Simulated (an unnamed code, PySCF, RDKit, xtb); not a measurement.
# [GaBSiNH6]+: from the formula to a structure

Given the formula [GaBSiNH6]+ (charge +1) and nothing else, which arrangement of the atoms is the most stable in the gas at 298.15 K, and what are its properties?

The funnel: GFN2-xTB relaxations, single points with a density functional, relaxations at PBE-D3(BJ)/def2-SVP, harmonic vibrations, and a last energy at a higher level. All values are calculated.

7 further runs of the same task are left out: 7 set aside as unsound or not needed.

**1. Candidates**

A program enumerates the bonding patterns with one Lewis structure each (two rings at most, one unusual centre or charged pair), with their diastereomers. O–O, O–halogen and N–halogen bonds and N–N–N chains are not drawn. That gives 74 candidates.

c003 B=[SiH][GaH][NH3+]; c063 B=[SiH][NH2+][GaH2]; c071 [BH+][GaH][SiH2]N; c072 [BH+][SiH2][NH][GaH2]; c078 [BH2][GaH][SiH]=[NH2+]; c092 [SiH3]B[NH][GaH+]; c100 [SiH3]N[BH][GaH+]; c105 BN[SiH2][GaH+]; c119 [BH]1[SiH2][NH2+][GaH]1; c124 [NH2+]=[B][GaH][SiH3]; c129 [SiH3]/[NH+]=[B]\[GaH2]; c148 N[BH][GaH][SiH2+]; c149 B[N+](=[SiH2])[GaH2]; c162 [SiH3][B]1[NH2+][GaH]1; c166 [GaH2][N@@H+]1B[SiH2]1; c194 [NH3+]/[SiH]=[B]\[GaH2]; c212 B[Si@@H]1[NH2+][GaH]1; c220 [BH+][SiH2][GaH][NH2]; c221 B=[NH+][SiH2][GaH2]; c240 [NH3+]/B=[SiH]\[GaH2]; c271 NB[SiH+][GaH2]; c275 [BH2][Ga]([NH2])[SiH2+]; c283 [NH3+][Ga]1[BH][SiH2]1; c286 B/[SiH]=[NH+]/[GaH2]; c290 [GaH2][Si@@H]1B[NH2+]1; c304 B[NH][GaH][SiH2+]; c360 B[Si](=[NH2+])[GaH2]; c365 [NH3+]/[SiH]=[B]/[GaH2]; c372 B[N@@H+]1[SiH2][GaH]1; c393 B/[SiH]=[NH+]\[GaH2]; c396 [BH2][Ga+][NH][SiH3]; c419 [NH2][GaH][BH][SiH2+]; c454 [SiH3]/[NH+]=[B]/[GaH2]; c479 [BH]1[NH2+][SiH2][GaH]1; c480 [BH+][GaH][NH][SiH3]; c511 [SiH2+]B[NH][GaH2]; c534 B[N]([SiH3])[GaH+]; c541 N[B]([SiH3])[GaH+]; c571 B=[N+]([SiH3])[GaH2]; c578 [SiH3]/B=[NH+]\[GaH2]; and 34 more.

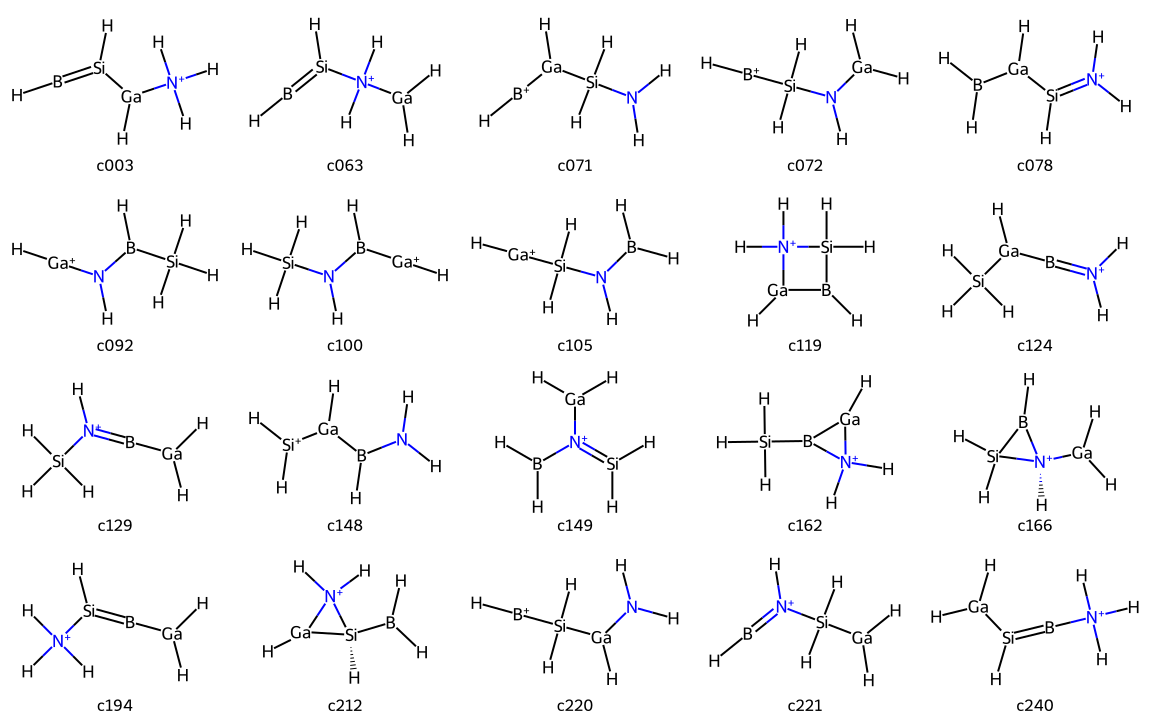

Structural formulas of the candidates (the first 20).

Candidates are built by distance geometry, with a force field where one applies, in up to four conformers (letters a to d). 6 starts with atoms placed at random are added, to find patterns that the rules miss.

**2. First filter: tight binding**

All 120 starts are relaxed the same way. One of them, c480b (enumerated, embedded by distance geometry), in full:

File start.xyz:

```xyz
10
c480b
B      1.876868     2.911324     0.414111
Ga     1.125162     0.847980     1.025074
N     -0.496985     0.598641     0.342742
Si    -1.809729    -0.444546     0.876111
H      2.158488     3.802976    -0.267685
H      1.939081     0.039341     2.033688
H     -0.770291     1.399432    -0.275859
H     -1.937245    -1.655290     0.130818
H     -1.819484    -0.626447     2.323134
H     -3.081758     0.380967     0.580307
```

Run with:

```bash
xtb start.xyz --gfn 2 --opt --chrg 1
```

The program printed, cut to the lines that bear on the results:

```text
* xtb version 6.7.1
[...]
          :  # basis functions                  34          :
[...]
          :  # electrons                        20          :
[...]
          :  Hamiltonian                  GFN2-xTB          :
[...]
          :  net charge                          1          :
          :  unpaired electrons                  0          :
[...]
   *** convergence criteria satisfied after 58 iterations ***
[...]
   *** GEOMETRY OPTIMIZATION CONVERGED AFTER 45 ITERATIONS ***
[...]
   *** convergence criteria satisfied after 3 iterations ***
[...]
         ::                     SUMMARY                     ::
         :::::::::::::::::::::::::::::::::::::::::::::::::::::
         :: total energy              -9.745983925661 Eh    ::
         :: gradient norm              0.000427866001 Eh/a0 ::
         :: HOMO-LUMO gap              3.226289191486 eV    ::
         ::.................................................::
         :: SCC energy                -9.843671751337 Eh    ::
         :: -> isotropic ES            0.126022818175 Eh    ::
         :: -> anisotropic ES         -0.003139512591 Eh    ::
         :: -> anisotropic XC          0.000401544881 Eh    ::
         :: -> dispersion             -0.005157225860 Eh    ::
         :: repulsion energy           0.097687825675 Eh    ::
         :: add. restraining           0.000000000000 Eh    ::
         :: total charge               1.000000000000 e     ::
         :::::::::::::::::::::::::::::::::::::::::::::::::::::
[...]
        10        2.0000           -0.5491844             -14.9441 (HOMO)
        11                         -0.4306204             -11.7178 (LUMO)
[...]
          | TOTAL ENERGY               -9.745983925661 Eh   |
          | GRADIENT NORM               0.000427866001 Eh/α |
          | HOMO-LUMO GAP               3.226289191486 eV   |
           -------------------------------------------------
[...]
```

**3. The minima found**

119 of the 120 relaxations converged; 42 ended on a minimum already found. 77 distinct structures remain, the lowest 22 here:

```
label  start                 SMILES after     spin  energy (kcal/mol)           note
c372a  drawn       [BH2][NH][SiH3].[Ga] ‡  singlet                0.0  loosely bound
c534a  drawn  [BH][N][SiH3].[Ga].[H][H] ‡  singlet               19.0     fell apart
c918a  drawn       [Ga].[NH2][BH][SiH3] ‡  singlet               25.9     fell apart
c479a  drawn    [BH2]1[NH2][SiH2]1.[Ga] ‡  singlet               30.3     fell apart
c594a  drawn             B[NH][Ga+][SiH3]  singlet               37.2               
c105b  drawn               BN[SiH2][GaH+]  singlet               37.4               
c072a  drawn       [SiH2][NH][BH2][GaH] ‡  singlet               45.3  bonds changed
c100a  drawn            [SiH3]N[BH][GaH+]  singlet               46.5               
c698a  drawn            [SiH3]N[BH][GaH+]  singlet               46.9  bonds changed
c100b  drawn            [SiH3]N[BH][GaH+]  singlet               47.3               
c149a  drawn         B[N+](=[SiH2])[GaH2]  singlet               50.2               
c579a  drawn       [NH2][SiH][BH2][GaH] ‡  singlet               50.2  bonds changed
c071a  drawn       [NH2][SiH][BH2][GaH] ‡  singlet               50.3  bonds changed
c636b  drawn       [NH2][SiH][BH2][GaH] ‡  singlet               50.3  bonds changed
c063a  drawn       [NH2][SiH][BH2][GaH] ‡  singlet               50.7  bonds changed
c571a  drawn         B=[N+]([SiH3])[GaH2]  singlet               51.2               
c003a  drawn        [BH3][Si][Ga].[NH3] ‡  singlet               52.7  loosely bound
c767b  drawn               NB[SiH2][GaH+]  singlet               52.9  bonds changed
c220b  drawn               NB[SiH2][GaH+]  singlet               52.9  bonds changed
c783a  drawn         B/[NH+]=[SiH]\[GaH2]  singlet               53.4               
c782b  drawn       [NH2][Ga][BH2][SiH2] ‡  singlet               54.0  bonds changed
c965a  drawn           B=[NH+][GaH][SiH3]  singlet               54.7
```

‡ marks the bonded skeleton alone, with all bonds drawn single: no Lewis structure was assigned that passes a check against the bond lengths.

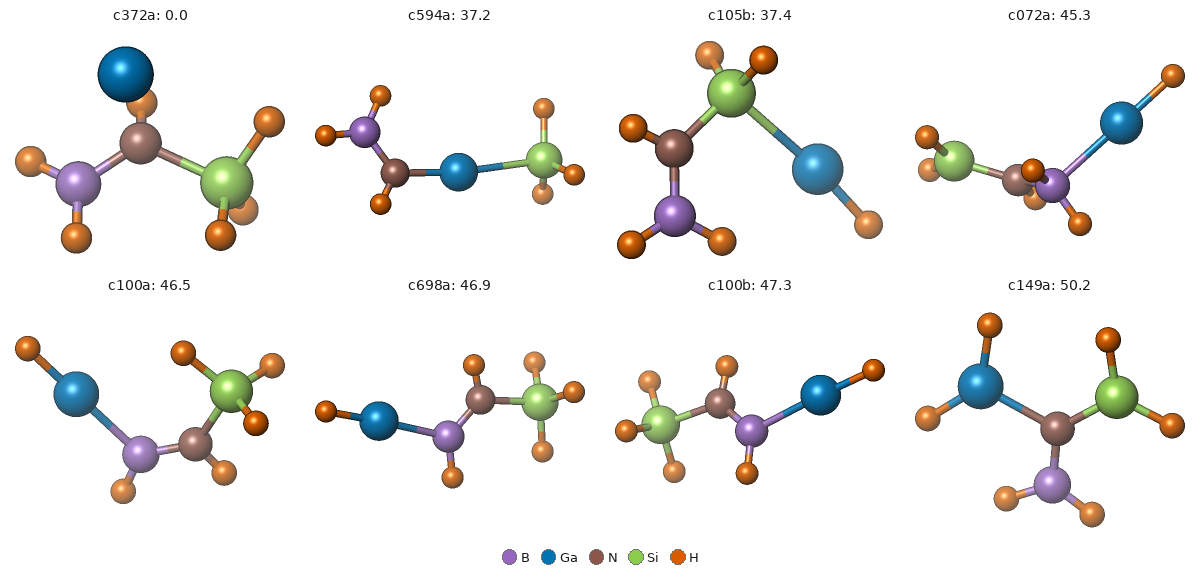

The 8 lowest minima that did not fall apart, with their GFN2-xTB energies in kcal/mol.

**4. Second filter: single points**

A choice of the minima (the low ones first, few conformers of a pattern, up to a cap) and the lowest that fell apart get a single point at r2SCAN-D4/def2-SVP on the tight-binding geometry, and one at HF/STO-3G for comparison. The lowest singlets are also tried as triplets at the same geometry (label ending in t). The first, c372a:

File input.yaml:

```yaml
crystal:
  periodic: [false, false, false]
  atoms:
    - {symbol: B, position_ang: [-1.011555, 1.837062, 1.046922]}
    - {symbol: Ga, position_ang: [0.645223, 2.128521, -1.637841]}
    - {symbol: N, position_ang: [-1.263487, 1.366426, -0.280326]}
    - {symbol: Si, position_ang: [-1.473950, -0.396131, -0.657814]}
    - {symbol: H, position_ang: [-0.359230, 1.167291, 1.743482]}
    - {symbol: H, position_ang: [-1.404863, 2.888014, 1.370963]}
    - {symbol: H, position_ang: [-1.993712, 1.905853, -0.741532]}
    - {symbol: H, position_ang: [-0.308108, -1.051398, -0.059432]}
    - {symbol: H, position_ang: [-2.773118, -0.782743, -0.115742]}
    - {symbol: H, position_ang: [-1.405890, -0.371154, -2.137264]}
basis:
  gaussian:
    orbitals: def2-SVP
output:
  orbitals: {seedname: orbitals}
hamiltonian:
  xc: {name: r2SCAN}
  dispersion: d4
scf:
  lower_state_search: off
total_charge: 1
```

Run with:

```bash
dft run input.yaml --threads 2 --pin off --max-ram 4350MiB --events-out events.jsonl --progress --plain --runs-dir runs
```

The program printed, cut to the lines that bear on the results:

```text
Warning: RAYON_NUM_THREADS=2 ignored (pool sized by the plan → 2); use --threads N
Functional definition: r2SCAN
  name "r2SCAN"
[...]
1225 factors; their error is unknown
[...]
mean field -62500.54073098 eV, -2296.8525074755 hartree, gradient 3.4e-6 eV, S^2 0.000000; 0 other end points of the search recorded, 0 dependent functions left out
reference -62500.54074396 eV, -2296.8525079526 hartree; 31, 31 occupied and 77, 77 virtual orbitals, 1225 factors
Total energy: -62500.59434864 eV, -2296.8544778881 hartree
Checks for a lower state left out: stability, starts, cluster_reference, orbital_swaps, neighbouring_geometries, increment
```

Wall time 2.4 s (2 threads of Arm Neoverse V2, shared host).

Relative energies in kcal/mol, each column from its lowest structure that stays in one piece:

```
 label                       SMILES     spin  GFN2-xTB  HF/STO-3G  r2SCAN-D4/def2-SVP
 c372a       [BH2][NH][SiH3].[Ga] ‡  singlet       0.0       17.8                 0.0
 c594a             B[NH][Ga+][SiH3]  singlet      37.2        0.0                16.5
 c105b               BN[SiH2][GaH+]  singlet      37.4       21.9                16.8
 c534a  [BH][N][SiH3].[Ga].[H][H] ‡  singlet      19.0       72.5                25.9
 c072a       [SiH2][NH][BH2][GaH] ‡  singlet      45.3       68.1                41.1
c372at       [BH2][NH][SiH3].[Ga] ‡  triplet         –          –                89.1
c105bt               BN[SiH2][GaH+]  triplet         –          –               105.7
c594at             B[NH][Ga+][SiH3]  triplet         –          –               111.1
```

‡ marks the bonded skeleton alone, with all bonds drawn single: no Lewis structure was assigned that passes a check against the bond lengths.

**5. A second chance for lost patterns**

Some ordinary bonding patterns rearranged or fell apart under GFN2-xTB. Their starts are relaxed at r2SCAN-D4/def2-SVP instead (label ending in r). The first, c003ar:

File input.yaml:

```yaml
crystal:
  periodic: [false, false, false]
  atoms:
    - {symbol: B, position_ang: [-0.397028, 0.872389, 0.053998]}
    - {symbol: Ga, position_ang: [-0.380166, -2.725779, -0.872987]}
    - {symbol: N, position_ang: [1.237523, -2.560132, -1.147297]}
    - {symbol: Si, position_ang: [-1.417150, -1.421686, -0.279235]}
    - {symbol: H, position_ang: [0.749593, 0.419158, -0.374873]}
    - {symbol: H, position_ang: [-0.740319, -1.581328, 1.071175]}
    - {symbol: H, position_ang: [-0.972315, -1.504510, -1.790286]}
    - {symbol: H, position_ang: [1.812228, -2.692035, -0.304374]}
    - {symbol: H, position_ang: [1.165095, -3.527167, -1.586128]}
    - {symbol: H, position_ang: [1.809979, -1.994710, -1.818127]}
basis:
  gaussian:
    orbitals: def2-SVP
total_charge: 1
magnetization:
  spin_polarized: false
hamiltonian:
  xc: r2scan
  dispersion: d4
scf:
  lower_state_search: off
relax:
  f_tol: 0.01
output:
  orbitals: {seedname: orbitals}
```

Run with:

```bash
dft run input.yaml --threads 2 --pin off --max-ram 4350MiB --events-out events.jsonl --progress --plain --runs-dir runs
```

The program printed, cut to the lines that bear on the results:

```text
Warning: RAYON_NUM_THREADS=2 ignored (pool sized by the plan → 2); use --threads N
[...]
[... 2 set-up lines as earlier in the session ...]
[...]
1225 factors; their error is unknown
[...]
mean field -62486.32591641 eV, -2296.3301226751 hartree, gradient 2.5e-6 eV, S^2 0.000000; 0 other end points of the search recorded, 0 dependent functions left out
[...]
reference -62486.32592829 eV, -2296.3301231118 hartree; 31, 31 occupied and 77, 77 virtual orbitals, 1225 factors
[...]
Atom 6 at    -1.625939    -0.354863    -0.112148 Å, force     0.005969     0.001479     0.002009 eV/Å
Atom 7 at     1.360715    -4.228345    -0.270267 Å, force     0.000101     0.000713    -0.002838 eV/Å
Atom 8 at     1.812104    -4.677751    -1.779630 Å, force     0.001748    -0.001532     0.001560 eV/Å
Atom 9 at     2.473270    -3.349088    -1.086734 Å, force    -0.002945    -0.001163    -0.000511 eV/Å
Dipole moment:     0.581968    -0.564645     0.173539 e Å
Checks for a lower state left out: stability, starts, cluster_reference, orbital_swaps, neighbouring_geometries, increment
```

Run time: 3.3 min. Hardware: 2 threads of Arm Neoverse V2, shared host.

Energies at r2SCAN-D4/def2-SVP after that relaxation, from the lowest structure of the screen (which was not relaxed at this level):

```
 label                          SMILES     spin  energy (kcal/mol)
c003ar  [H]1[BH]2[H][Si]12.[NH3][Ga] ‡  singlet               42.5
c124ar           [NH2+]=[B][GaH][SiH3]  singlet               35.0
c166ar      [BH]1[NH]2[GaH2][SiH2]12 ‡  singlet               38.5
c212ar           B[Si@@H]1[NH2+][GaH]1  singlet               39.5
```

‡ marks the bonded skeleton alone, with all bonds drawn single: no Lewis structure was assigned that passes a check against the bond lengths.

**6. Third filter: density-functional geometries**

3 candidates are relaxed at PBE-D3(BJ)/def2-SVP (chosen among the lowest in one piece). The first, c372a:

File input.yaml:

```yaml
crystal:
  periodic: [false, false, false]
  atoms:
    - {symbol: B, position_ang: [-1.011555, 1.837062, 1.046922]}
    - {symbol: Ga, position_ang: [0.645223, 2.128521, -1.637841]}
    - {symbol: "N", position_ang: [-1.263487, 1.366426, -0.280326]}
    - {symbol: Si, position_ang: [-1.473950, -0.396131, -0.657814]}
    - {symbol: H, position_ang: [-0.359230, 1.167291, 1.743482]}
    - {symbol: H, position_ang: [-1.404863, 2.888014, 1.370963]}
    - {symbol: H, position_ang: [-1.993712, 1.905853, -0.741532]}
    - {symbol: H, position_ang: [-0.308108, -1.051398, -0.059432]}
    - {symbol: H, position_ang: [-2.773118, -0.782743, -0.115742]}
    - {symbol: H, position_ang: [-1.405890, -0.371154, -2.137264]}
basis:
  gaussian: {orbitals: def2-SVP}
total_charge: 1
hamiltonian: {xc: {name: PBE}, dispersion: d3bj}
scf: {lower_state_search: "off"}
relax: {f_tol: 0.003}
```

Run with:

```bash
dft run input.yaml --threads 2 --pin off --max-ram 4350MiB --events-out events.jsonl --progress --plain --runs-dir runs
```

The program printed, cut to the lines that bear on the results:

```text
Warning: RAYON_NUM_THREADS=2 ignored (pool sized by the plan → 2); use --threads N
[...]
Functional definition: PBE
  name "PBE"
[...]
1225 factors; their error is unknown
[...]
mean field -62487.67824414 eV, -2296.3798198026 hartree, gradient 1.9e-6 eV, S^2 0.000000; 0 other end points of the search recorded, 0 dependent functions left out
[...]
reference -62487.67828620 eV, -2296.3798213483 hartree; 31, 31 occupied and 77, 77 virtual orbitals, 1225 factors
[...]
Atom 6 at    -2.781621     1.601410     0.179947 Å, force    -0.000126    -0.000033     0.000220 eV/Å
Atom 7 at    -1.204320    -1.405871     0.487311 Å, force    -0.000108    -0.000079    -0.000012 eV/Å
Atom 8 at    -2.701788    -0.756033    -1.444870 Å, force    -0.000274    -0.000021    -0.000115 eV/Å
Atom 9 at    -0.304268    -0.145807    -1.413642 Å, force     0.000004    -0.000060     0.000132 eV/Å
Dipole moment:    -0.110053    -0.020654    -0.122568 e Å
Checks for a lower state left out: stability, starts, cluster_reference, orbital_swaps, neighbouring_geometries, increment
```

Wall time 50 s (2 threads of Arm Neoverse V2, shared host).

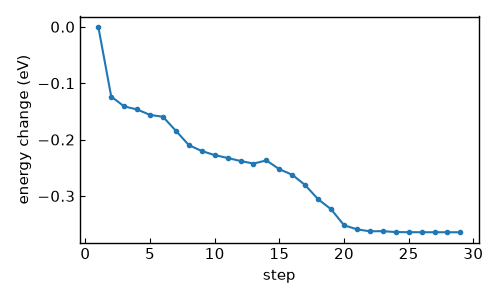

Energy along the run, all evaluated steps.

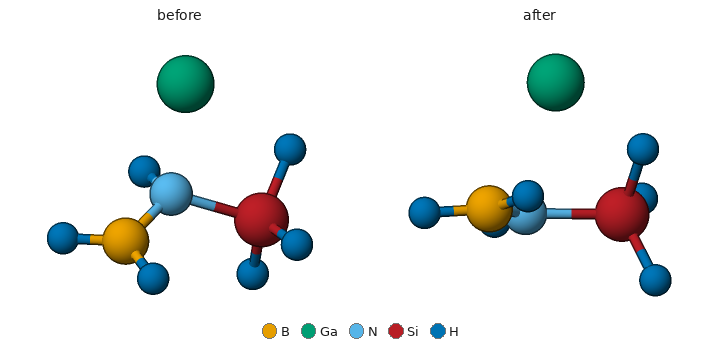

Before and after, at one scale.

After the run. Bond lengths: B1–N3 1.408 Å, N3–Si4 1.796 Å, B1–H5 1.247 Å, B1–H6 1.208 Å, N3–H7 1.030 Å, Si4–H8 1.491 Å, Si4–H9 1.491 Å, Si4–H10 1.544 Å. Some angles: B1–N3–Si4 124.3°, B1–N3–H7 117.3°, Si4–N3–H7 118.2°, N3–B1–H5 116.0°, N3–B1–H6 124.4°, N3–Si4–H8 112.4°, N3–Si4–H9 109.8°, N3–Si4–H10 100.5°, H5–B1–H6 119.5°, H8–Si4–H9 116.0°.

**7. After refinement**

```
label     spin  r2SCAN-D4/def2-SVP (kcal/mol)  PBE-D3(BJ)/def2-SVP, relaxed (kcal/mol)  time                                      note
c372a  singlet                            0.0                                      0.0  50 s                                          
c105b  singlet                           16.8                                     14.4  20 s  rearranged to [H]1[BH][NH][SiH2][GaH]1 ‡
c594a  singlet                           16.5                                     16.3  25 s     rearranged to [SiH3][Ga]1[BH2][NH]1 ‡
```

‡ marks the bonded skeleton alone, with all bonds drawn single: no Lewis structure was assigned that passes a check against the bond lengths.

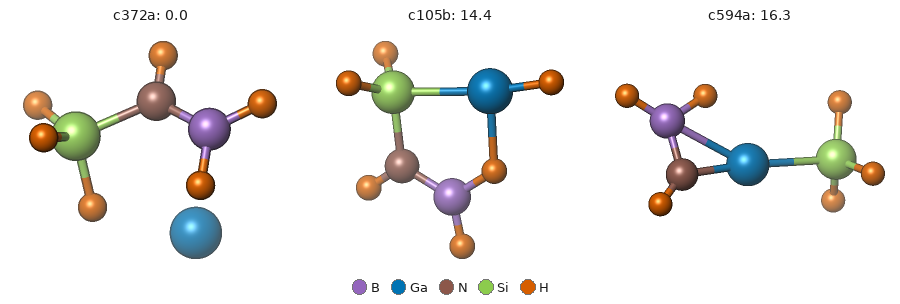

The relaxed structures, with energies at PBE-D3(BJ)/def2-SVP in kcal/mol.

(Part 1 of 3 ends here.)
